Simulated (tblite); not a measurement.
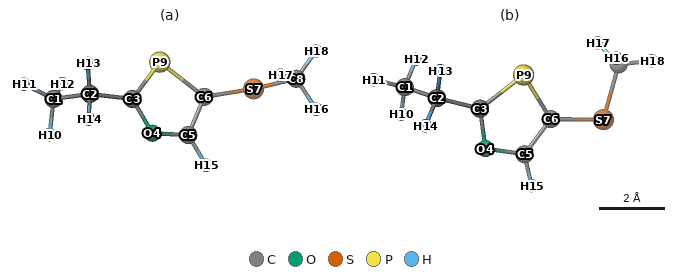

The structure of C$_{6}$H$_{9}$OPS before (left) and after (right) a relaxation, at one scale.

Style: ball-and-stick. Shown at a tilt.

These are results of GFN2-xTB geometry optimisation, gas phase in tblite, not measurements. 

Describe what moved and what it gained.

The energy falls by 206.9 kJ/mol in 187 geometry steps. H16 moves most after the best rigid fit: 2.22 Å. By element the largest moves are H 2.22 Å, S 1.25 Å, P 1.06 Å, C 0.86 Å, O 0.54 Å. Some distances before and after: O4–P9 2.276 → 2.594 Å, C3–P9 1.573 → 1.719 Å, C3–O4 1.245 → 1.339 Å, C6–P9 1.855 → 1.786 Å. Bond angles that change, for instance: C5–C6–P9 97.0° → 110.3°, C3–O4–C5 122.8° → 111.9°, C3–P9–C6 96.6° → 87.1°. Among other motions, torsion angles change about C6–S7 by about 90°, S7–C8 by about 50°, C1–C2 by about 20°.

The GFN2-xTB geometry optimisation behind this (18 atoms in its input) took 1.7 s of wall time on one thread of Intel Xeon Platinum 8488C, with a peak memory of 0.18 GiB. The host was shared, so the time is rough.
